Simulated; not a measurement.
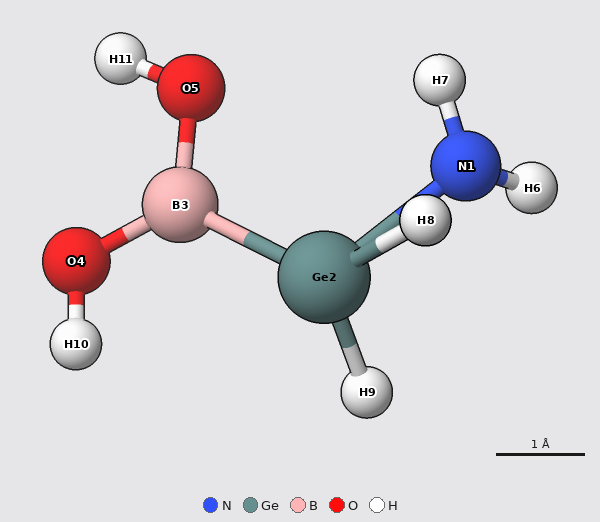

The structure as given in the input (ball-and-stick view, seen at an oblique angle; atoms are numbered from 1 in the order of the input). Sticks mark near contacts. Bond lengths as drawn: B–Ge 2.12 Å, B–O 1.37 to 1.38 Å, Ge–H 1.58 to 1.66 Å, Ge–N 2.07 Å, H–N 1.03 Å and H–O 0.97 to 0.98 Å.

# GeBNH6O2: molecular dynamics (part 1 of 3)

System: GeBNH6O2.
Method: RKS BLYP/def2-SVP.

It belongs to a series of runs on one base structure; here: dynamics from the highest image of the converged band. Figures and captions count atoms from 1; the log counts them from 0 in places.

Input file:
```yaml
crystal:
  periodic: [false, false, false]
  atoms:
    - { symbol: "N", position_ang: [-1.971346, -0.375565, 0.584314] }
    - { symbol: Ge, position_ang: [0.026974, -0.298477, 1.117388] }
    - { symbol: B, position_ang: [1.120901, 0.120725, -0.64617] }
    - { symbol: O, position_ang: [2.435793, 0.527922, -0.709522] }
    - { symbol: O, position_ang: [0.45618, -0.119367, -1.81999] }
    - { symbol: H, position_ang: [-2.601897, 0.412205, 0.792249] }
    - { symbol: H, position_ang: [-2.0979, -0.706715, -0.381606] }
    - { symbol: H, position_ang: [-1.217131, -1.337127, 1.464442] }
    - { symbol: H, position_ang: [0.055938, 0.966888, 2.057889] }
    - { symbol: H, position_ang: [2.834477, 0.69838, 0.162593] }
    - { symbol: H, position_ang: [1.023512, 0.05413, -2.601088] }
basis:
  gaussian: { orbitals: def2-SVP }
hamiltonian:
  xc: blyp
md:
  timestep: 0.5
  n_steps: 200
  ensemble: nve
  temperature: 100.0
  initial_velocities: maxwell_boltzmann
  seed: 5386
```

Run on 2 threads of Arm Neoverse N1, 16 GiB of memory available, shared host.

Run as:
```bash
dft run input.yaml --threads 2 --pin off --max-ram 3072MiB --backend cpu --events-out ev --progress --plain --runs-dir out
```

Output:
```
Engine: dft, aarch64-unknown-linux-gnu
Functional definition: BLYP
  parameter beta = 0.0042
  parameter a = 0.04918
  parameter b = 0.132
  parameter c = 0.2533
  parameter d = 0.349
  exchange = b88_x(beta = beta)
  correlation = lyp_c(a = a, b = b, c = c, d = d)
1311 factors; their error is unknown
mean field evaluation 1: about -62847.0936 eV, gradient 9.7e1 eV
mean field evaluation 2: about -62751.8776 eV, gradient 2.0e2 eV
mean field evaluation 4: about -62862.0281 eV, gradient 3.3e1 eV
mean field evaluation 8: about -62864.8650 eV, gradient 7.5e-1 eV
mean field evaluation 16: about -62864.8030 eV, gradient 2.4e-3 eV
mean field -62864.80303177 eV, -2310.2389001235 hartree, gradient 6.4e-5 eV, S^2 0.000000; 0 other end points of the search recorded, 0 dependent functions left out
the calculation of the forces begins
reference -62864.80338618 eV, -2310.2389131479 hartree; 33, 33 occupied and 85, 85 virtual orbitals, 1311 factors
md step     0: t =     0.00 fs  T =   100.0 K  F+E_penalty+E_count = -62864.80303177 eV  E_kin = 0.116334 eV  conserved = -62864.68669777 eV  (32 SCF iters)
these checks for a lower state are left out or cut short: starts, cluster_reference, orbital_swaps, neighbouring_geometries, increment
1311 factors; their error is unknown
mean field -62864.80167659 eV, -2310.2388503215 hartree, gradient 9.4e-6 eV, S^2 0.000000; 0 other end points of the search recorded, 0 dependent functions left out
the calculation of the forces begins
reference -62864.80203107 eV, -2310.2388633484 hartree; 33, 33 occupied and 85, 85 virtual orbitals, 1311 factors
md step     1: t =     0.50 fs  T =    98.9 K  F+E_penalty+E_count = -62864.80167659 eV  E_kin = 0.115008 eV  conserved = -62864.68666871 eV  (33 SCF iters)
[... from here on the SCF iterations and repeated set-up lines of each step are left out, up to the last step ...]
md step     2: t =     1.00 fs  T =    95.9 K  F+E_penalty+E_count = -62864.79809809 eV  E_kin = 0.111507 eV  conserved = -62864.68659120 eV  (33 SCF iters)
md step     3: t =     1.50 fs  T =    92.0 K  F+E_penalty+E_count = -62864.79350445 eV  E_kin = 0.107008 eV  conserved = -62864.68649656 eV  (33 SCF iters)
md step     4: t =     2.00 fs  T =    88.5 K  F+E_penalty+E_count = -62864.78936883 eV  E_kin = 0.102946 eV  conserved = -62864.68642287 eV  (33 SCF iters)
md step     5: t =     2.50 fs  T =    86.3 K  F+E_penalty+E_count = -62864.78683869 eV  E_kin = 0.100441 eV  conserved = -62864.68639763 eV  (33 SCF iters)
md step     6: t =     3.00 fs  T =    85.9 K  F+E_penalty+E_count = -62864.78631098 eV  E_kin = 0.099886 eV  conserved = -62864.68642461 eV  (32 SCF iters)
md step     7: t =     3.50 fs  T =    86.7 K  F+E_penalty+E_count = -62864.78737247 eV  E_kin = 0.100890 eV  conserved = -62864.68648249 eV  (31 SCF iters)
md step     8: t =     4.00 fs  T =    88.2 K  F+E_penalty+E_count = -62864.78912766 eV  E_kin = 0.102592 eV  conserved = -62864.68653534 eV  (32 SCF iters)
md step     9: t =     4.50 fs  T =    89.6 K  F+E_penalty+E_count = -62864.79075414 eV  E_kin = 0.104205 eV  conserved = -62864.68654932 eV  (31 SCF iters)
md step    10: t =     5.00 fs  T =    90.7 K  F+E_penalty+E_count = -62864.79203271 eV  E_kin = 0.105527 eV  conserved = -62864.68650611 eV  (32 SCF iters)
md step    11: t =     5.50 fs  T =    92.2 K  F+E_penalty+E_count = -62864.79363505 eV  E_kin = 0.107226 eV  conserved = -62864.68640890 eV  (31 SCF iters)
md step    12: t =     6.00 fs  T =    95.2 K  F+E_penalty+E_count = -62864.79707357 eV  E_kin = 0.110793 eV  conserved = -62864.68628066 eV  (32 SCF iters)
md step    13: t =     6.50 fs  T =   101.6 K  F+E_penalty+E_count = -62864.80435643 eV  E_kin = 0.118205 eV  conserved = -62864.68615125 eV  (31 SCF iters)
md step    14: t =     7.00 fs  T =   113.0 K  F+E_penalty+E_count = -62864.81752205 eV  E_kin = 0.131477 eV  conserved = -62864.68604488 eV  (33 SCF iters)
md step    15: t =     7.50 fs  T =   130.9 K  F+E_penalty+E_count = -62864.83826349 eV  E_kin = 0.152293 eV  conserved = -62864.68597000 eV  (33 SCF iters)
md step    16: t =     8.00 fs  T =   156.4 K  F+E_penalty+E_count = -62864.86780596 eV  E_kin = 0.181890 eV  conserved = -62864.68591626 eV  (33 SCF iters)
md step    17: t =     8.50 fs  T =   190.1 K  F+E_penalty+E_count = -62864.90707326 eV  E_kin = 0.221208 eV  conserved = -62864.68586493 eV  (33 SCF iters)
md step    18: t =     9.00 fs  T =   233.1 K  F+E_penalty+E_count = -62864.95700773 eV  E_kin = 0.271202 eV  conserved = -62864.68580526 eV  (32 SCF iters)
md step    19: t =     9.50 fs  T =   286.3 K  F+E_penalty+E_count = -62865.01878337 eV  E_kin = 0.333024 eV  conserved = -62864.68575895 eV  (31 SCF iters)
md step    20: t =    10.00 fs  T =   350.5 K  F+E_penalty+E_count = -62865.09355640 eV  E_kin = 0.407750 eV  conserved = -62864.68580623 eV  (33 SCF iters)
md step    21: t =    10.50 fs  T =   425.7 K  F+E_penalty+E_count = -62865.18138056 eV  E_kin = 0.495278 eV  conserved = -62864.68610288 eV  (32 SCF iters)
md step    22: t =    11.00 fs  T =   509.1 K  F+E_penalty+E_count = -62865.27908173 eV  E_kin = 0.592229 eV  conserved = -62864.68685299 eV  (33 SCF iters)
md step    23: t =    11.50 fs  T =   592.6 K  F+E_penalty+E_count = -62865.37760554 eV  E_kin = 0.689452 eV  conserved = -62864.68815314 eV  (33 SCF iters)
md step    24: t =    12.00 fs  T =   663.2 K  F+E_penalty+E_count = -62865.46117266 eV  E_kin = 0.771520 eV  conserved = -62864.68965295 eV  (31 SCF iters)
md step    25: t =    12.50 fs  T =   707.2 K  F+E_penalty+E_count = -62865.51291215 eV  E_kin = 0.822661 eV  conserved = -62864.69025161 eV  (30 SCF iters)
md step    26: t =    13.00 fs  T =   723.4 K  F+E_penalty+E_count = -62865.53025205 eV  E_kin = 0.841595 eV  conserved = -62864.68865708 eV  (30 SCF iters)
md step    27: t =    13.50 fs  T =   735.2 K  F+E_penalty+E_count = -62865.54069002 eV  E_kin = 0.855283 eV  conserved = -62864.68540689 eV  (30 SCF iters)
md step    28: t =    14.00 fs  T =   779.9 K  F+E_penalty+E_count = -62865.59111460 eV  E_kin = 0.907233 eV  conserved = -62864.68388205 eV  (30 SCF iters)
md step    29: t =    14.50 fs  T =   872.7 K  F+E_penalty+E_count = -62865.70179338 eV  E_kin = 1.015288 eV  conserved = -62864.68650491 eV  (30 SCF iters)
md step    30: t =    15.00 fs  T =   984.3 K  F+E_penalty+E_count = -62865.83595315 eV  E_kin = 1.145034 eV  conserved = -62864.69091962 eV  (30 SCF iters)
md step    31: t =    15.50 fs  T =  1064.0 K  F+E_penalty+E_count = -62865.93111078 eV  E_kin = 1.237769 eV  conserved = -62864.69334227 eV  (30 SCF iters)
md step    32: t =    16.00 fs  T =  1081.0 K  F+E_penalty+E_count = -62865.95051260 eV  E_kin = 1.257614 eV  conserved = -62864.69289823 eV  (30 SCF iters)
md step    33: t =    16.50 fs  T =  1037.5 K  F+E_penalty+E_count = -62865.89788521 eV  E_kin = 1.206953 eV  conserved = -62864.69093240 eV  (30 SCF iters)
md step    34: t =    17.00 fs  T =   955.5 K  F+E_penalty+E_count = -62865.80035755 eV  E_kin = 1.111527 eV  conserved = -62864.68883054 eV  (31 SCF iters)
md step    35: t =    17.50 fs  T =   860.7 K  F+E_penalty+E_count = -62865.68856288 eV  E_kin = 1.001332 eV  conserved = -62864.68723067 eV  (31 SCF iters)
md step    36: t =    18.00 fs  T =   773.9 K  F+E_penalty+E_count = -62865.58658116 eV  E_kin = 0.900359 eV  conserved = -62864.68622229 eV  (31 SCF iters)
md step    37: t =    18.50 fs  T =   708.5 K  F+E_penalty+E_count = -62865.50996533 eV  E_kin = 0.824283 eV  conserved = -62864.68568187 eV  (31 SCF iters)
md step    38: t =    19.00 fs  T =   672.0 K  F+E_penalty+E_count = -62865.46726610 eV  E_kin = 0.781817 eV  conserved = -62864.68544924 eV  (31 SCF iters)
md step    39: t =    19.50 fs  T =   667.8 K  F+E_penalty+E_count = -62865.46227459 eV  E_kin = 0.776867 eV  conserved = -62864.68540745 eV  (31 SCF iters)
md step    40: t =    20.00 fs  T =   696.4 K  F+E_penalty+E_count = -62865.49568971 eV  E_kin = 0.810172 eV  conserved = -62864.68551757 eV  (33 SCF iters)
md step    41: t =    20.50 fs  T =   756.3 K  F+E_penalty+E_count = -62865.56563989 eV  E_kin = 0.879806 eV  conserved = -62864.68583434 eV  (31 SCF iters)
md step    42: t =    21.00 fs  T =   842.8 K  F+E_penalty+E_count = -62865.66691640 eV  E_kin = 0.980432 eV  conserved = -62864.68648455 eV  (31 SCF iters)
md step    43: t =    21.50 fs  T =   946.9 K  F+E_penalty+E_count = -62865.78919536 eV  E_kin = 1.101562 eV  conserved = -62864.68763384 eV  (31 SCF iters)
md step    44: t =    22.00 fs  T =  1053.4 K  F+E_penalty+E_count = -62865.91483696 eV  E_kin = 1.225426 eV  conserved = -62864.68941048 eV  (30 SCF iters)
md step    45: t =    22.50 fs  T =  1139.7 K  F+E_penalty+E_count = -62866.01758081 eV  E_kin = 1.325866 eV  conserved = -62864.69171530 eV  (30 SCF iters)
md step    46: t =    23.00 fs  T =  1178.8 K  F+E_penalty+E_count = -62866.06519009 eV  E_kin = 1.371347 eV  conserved = -62864.69384279 eV  (30 SCF iters)
md step    47: t =    23.50 fs  T =  1149.5 K  F+E_penalty+E_count = -62866.03142858 eV  E_kin = 1.337281 eV  conserved = -62864.69414729 eV  (30 SCF iters)
md step    48: t =    24.00 fs  T =  1057.1 K  F+E_penalty+E_count = -62865.92062741 eV  E_kin = 1.229802 eV  conserved = -62864.69082523 eV  (30 SCF iters)
md step    49: t =    24.50 fs  T =   950.4 K  F+E_penalty+E_count = -62865.79046054 eV  E_kin = 1.105597 eV  conserved = -62864.68486381 eV  (30 SCF iters)
md step    50: t =    25.00 fs  T =   902.8 K  F+E_penalty+E_count = -62865.73188949 eV  E_kin = 1.050276 eV  conserved = -62864.68161377 eV  (30 SCF iters)
md step    51: t =    25.50 fs  T =   952.1 K  F+E_penalty+E_count = -62865.79243470 eV  E_kin = 1.107636 eV  conserved = -62864.68479907 eV  (30 SCF iters)
md step    52: t =    26.00 fs  T =  1061.7 K  F+E_penalty+E_count = -62865.92587683 eV  E_kin = 1.235093 eV  conserved = -62864.69078393 eV  (30 SCF iters)
md step    53: t =    26.50 fs  T =  1157.7 K  F+E_penalty+E_count = -62866.04093581 eV  E_kin = 1.346773 eV  conserved = -62864.69416320 eV  (30 SCF iters)
md step    54: t =    27.00 fs  T =  1190.5 K  F+E_penalty+E_count = -62866.07882392 eV  E_kin = 1.384963 eV  conserved = -62864.69386115 eV  (30 SCF iters)
md step    55: t =    27.50 fs  T =  1154.7 K  F+E_penalty+E_count = -62866.03493060 eV  E_kin = 1.343269 eV  conserved = -62864.69166118 eV  (30 SCF iters)
md step    56: t =    28.00 fs  T =  1072.2 K  F+E_penalty+E_count = -62865.93657460 eV  E_kin = 1.247337 eV  conserved = -62864.68923717 eV  (31 SCF iters)
md step    57: t =    28.50 fs  T =   971.9 K  F+E_penalty+E_count = -62865.81802426 eV  E_kin = 1.130701 eV  conserved = -62864.68732311 eV  (31 SCF iters)
md step    58: t =    29.00 fs  T =   878.4 K  F+E_penalty+E_count = -62865.70794084 eV  E_kin = 1.021900 eV  conserved = -62864.68604101 eV  (31 SCF iters)
md step    59: t =    29.50 fs  T =   808.8 K  F+E_penalty+E_count = -62865.62622542 eV  E_kin = 0.940933 eV  conserved = -62864.68529224 eV  (31 SCF iters)
md step    60: t =    30.00 fs  T =   773.4 K  F+E_penalty+E_count = -62865.58474143 eV  E_kin = 0.899777 eV  conserved = -62864.68496453 eV  (32 SCF iters)
md step    61: t =    30.50 fs  T =   776.8 K  F+E_penalty+E_count = -62865.58865173 eV  E_kin = 0.903640 eV  conserved = -62864.68501174 eV  (32 SCF iters)
md step    62: t =    31.00 fs  T =   817.9 K  F+E_penalty+E_count = -62865.63699271 eV  E_kin = 0.951511 eV  conserved = -62864.68548154 eV  (32 SCF iters)
md step    63: t =    31.50 fs  T =   890.1 K  F+E_penalty+E_count = -62865.72200653 eV  E_kin = 1.035492 eV  conserved = -62864.68651427 eV  (31 SCF iters)
md step    64: t =    32.00 fs  T =   979.1 K  F+E_penalty+E_count = -62865.82730841 eV  E_kin = 1.139021 eV  conserved = -62864.68828710 eV  (30 SCF iters)
md step    65: t =    32.50 fs  T =  1061.7 K  F+E_penalty+E_count = -62865.92593149 eV  E_kin = 1.235117 eV  conserved = -62864.69081474 eV  (30 SCF iters)
md step    66: t =    33.00 fs  T =  1107.1 K  F+E_penalty+E_count = -62865.98148657 eV  E_kin = 1.287987 eV  conserved = -62864.69349988 eV  (30 SCF iters)
md step    67: t =    33.50 fs  T =  1086.9 K  F+E_penalty+E_count = -62865.95900762 eV  E_kin = 1.264410 eV  conserved = -62864.69459740 eV  (30 SCF iters)
md step    68: t =    34.00 fs  T =   997.0 K  F+E_penalty+E_count = -62865.85162394 eV  E_kin = 1.159849 eV  conserved = -62864.69177470 eV  (30 SCF iters)
md step    69: t =    34.50 fs  T =   881.5 K  F+E_penalty+E_count = -62865.71096679 eV  E_kin = 1.025511 eV  conserved = -62864.68545609 eV  (30 SCF iters)
md step    70: t =    35.00 fs  T =   818.4 K  F+E_penalty+E_count = -62865.63357654 eV  E_kin = 0.952032 eV  conserved = -62864.68154468 eV  (30 SCF iters)
md step    71: t =    35.50 fs  T =   851.7 K  F+E_penalty+E_count = -62865.67571799 eV  E_kin = 0.990833 eV  conserved = -62864.68488533 eV  (30 SCF iters)
md step    72: t =    36.00 fs  T =   943.3 K  F+E_penalty+E_count = -62865.78883255 eV  E_kin = 1.097361 eV  conserved = -62864.69147138 eV  (31 SCF iters)
md step    73: t =    36.50 fs  T =  1012.7 K  F+E_penalty+E_count = -62865.87296170 eV  E_kin = 1.178062 eV  conserved = -62864.69489995 eV  (31 SCF iters)
md step    74: t =    37.00 fs  T =  1008.8 K  F+E_penalty+E_count = -62865.86772773 eV  E_kin = 1.173626 eV  conserved = -62864.69410184 eV  (30 SCF iters)
md step    75: t =    37.50 fs  T =   931.5 K  F+E_penalty+E_count = -62865.77501824 eV  E_kin = 1.083662 eV  conserved = -62864.69135649 eV  (31 SCF iters)
md step    76: t =    38.00 fs  T =   809.3 K  F+E_penalty+E_count = -62865.63009458 eV  E_kin = 0.941493 eV  conserved = -62864.68860118 eV  (31 SCF iters)
md step    77: t =    38.50 fs  T =   675.5 K  F+E_penalty+E_count = -62865.47243075 eV  E_kin = 0.785859 eV  conserved = -62864.68657182 eV  (32 SCF iters)
md step    78: t =    39.00 fs  T =   556.5 K  F+E_penalty+E_count = -62865.33273727 eV  E_kin = 0.647429 eV  conserved = -62864.68530874 eV  (32 SCF iters)
md step    79: t =    39.50 fs  T =   469.5 K  F+E_penalty+E_count = -62865.23085320 eV  E_kin = 0.546206 eV  conserved = -62864.68464690 eV  (32 SCF iters)
md step    80: t =    40.00 fs  T =   423.8 K  F+E_penalty+E_count = -62865.17743827 eV  E_kin = 0.492993 eV  conserved = -62864.68444535 eV  (33 SCF iters)
md step    81: t =    40.50 fs  T =   422.1 K  F+E_penalty+E_count = -62865.17576366 eV  E_kin = 0.491102 eV  conserved = -62864.68466185 eV  (33 SCF iters)
md step    82: t =    41.00 fs  T =   461.5 K  F+E_penalty+E_count = -62865.22228085 eV  E_kin = 0.536915 eV  conserved = -62864.68536571 eV  (32 SCF iters)
md step    83: t =    41.50 fs  T =   532.1 K  F+E_penalty+E_count = -62865.30572604 eV  E_kin = 0.619014 eV  conserved = -62864.68671159 eV  (33 SCF iters)
md step    84: t =    42.00 fs  T =   615.8 K  F+E_penalty+E_count = -62865.40525237 eV  E_kin = 0.716423 eV  conserved = -62864.68882980 eV  (32 SCF iters)
md step    85: t =    42.50 fs  T =   685.9 K  F+E_penalty+E_count = -62865.48949648 eV  E_kin = 0.797976 eV  conserved = -62864.69152051 eV  (32 SCF iters)
md step    86: t =    43.00 fs  T =   711.4 K  F+E_penalty+E_count = -62865.52134606 eV  E_kin = 0.827644 eV  conserved = -62864.69370210 eV  (31 SCF iters)
md step    87: t =    43.50 fs  T =   672.9 K  F+E_penalty+E_count = -62865.47592697 eV  E_kin = 0.782785 eV  conserved = -62864.69314154 eV  (31 SCF iters)
md step    88: t =    44.00 fs  T =   588.4 K  F+E_penalty+E_count = -62865.37269645 eV  E_kin = 0.684472 eV  conserved = -62864.68822471 eV  (31 SCF iters)
md step    89: t =    44.50 fs  T =   524.8 K  F+E_penalty+E_count = -62865.29254374 eV  E_kin = 0.610489 eV  conserved = -62864.68205463 eV  (31 SCF iters)
md step    90: t =    45.00 fs  T =   554.9 K  F+E_penalty+E_count = -62865.32708810 eV  E_kin = 0.645557 eV  conserved = -62864.68153089 eV  (31 SCF iters)
md step    91: t =    45.50 fs  T =   684.2 K  F+E_penalty+E_count = -62865.48350459 eV  E_kin = 0.795954 eV  conserved = -62864.68755021 eV  (30 SCF iters)
md step    92: t =    46.00 fs  T =   841.9 K  F+E_penalty+E_count = -62865.67287507 eV  E_kin = 0.979426 eV  conserved = -62864.69344947 eV  (32 SCF iters)
md step    93: t =    46.50 fs  T =   950.8 K  F+E_penalty+E_count = -62865.80107655 eV  E_kin = 1.106118 eV  conserved = -62864.69495868 eV  (32 SCF iters)
md step    94: t =    47.00 fs  T =   981.1 K  F+E_penalty+E_count = -62865.83455779 eV  E_kin = 1.141392 eV  conserved = -62864.69316552 eV  (31 SCF iters)
md step    95: t =    47.50 fs  T =   946.6 K  F+E_penalty+E_count = -62865.79164962 eV  E_kin = 1.101161 eV  conserved = -62864.69048881 eV  (32 SCF iters)
md step    96: t =    48.00 fs  T =   877.2 K  F+E_penalty+E_count = -62865.70872235 eV  E_kin = 1.020458 eV  conserved = -62864.68826386 eV  (33 SCF iters)
md step    97: t =    48.50 fs  T =   801.0 K  F+E_penalty+E_count = -62865.61864589 eV  E_kin = 0.931857 eV  conserved = -62864.68678878 eV  (33 SCF iters)
md step    98: t =    49.00 fs  T =   738.0 K  F+E_penalty+E_count = -62865.54441918 eV  E_kin = 0.858491 eV  conserved = -62864.68592776 eV  (33 SCF iters)
md step    99: t =    49.50 fs  T =   700.2 K  F+E_penalty+E_count = -62865.50004665 eV  E_kin = 0.814550 eV  conserved = -62864.68549655 eV  (32 SCF iters)
md step   100: t =    50.00 fs  T =   694.0 K  F+E_penalty+E_count = -62865.49276818 eV  E_kin = 0.807354 eV  conserved = -62864.68541373 eV  (32 SCF iters)
md step   101: t =    50.50 fs  T =   720.6 K  F+E_penalty+E_count = -62865.52408460 eV  E_kin = 0.838350 eV  conserved = -62864.68573443 eV  (32 SCF iters)
md step   102: t =    51.00 fs  T =   775.6 K  F+E_penalty+E_count = -62865.58895546 eV  E_kin = 0.902333 eV  conserved = -62864.68662289 eV  (32 SCF iters)
md step   103: t =    51.50 fs  T =   847.0 K  F+E_penalty+E_count = -62865.67360538 eV  E_kin = 0.985344 eV  conserved = -62864.68826132 eV  (32 SCF iters)
md step   104: t =    52.00 fs  T =   913.6 K  F+E_penalty+E_count = -62865.75350196 eV  E_kin = 1.062880 eV  conserved = -62864.69062208 eV  (32 SCF iters)
```

The BLYP/def2-SVP dynamics run behind this (11 atoms in its input) took 12 min on 2 threads of Arm Neoverse N1. The machine was shared, and the program was a development build.
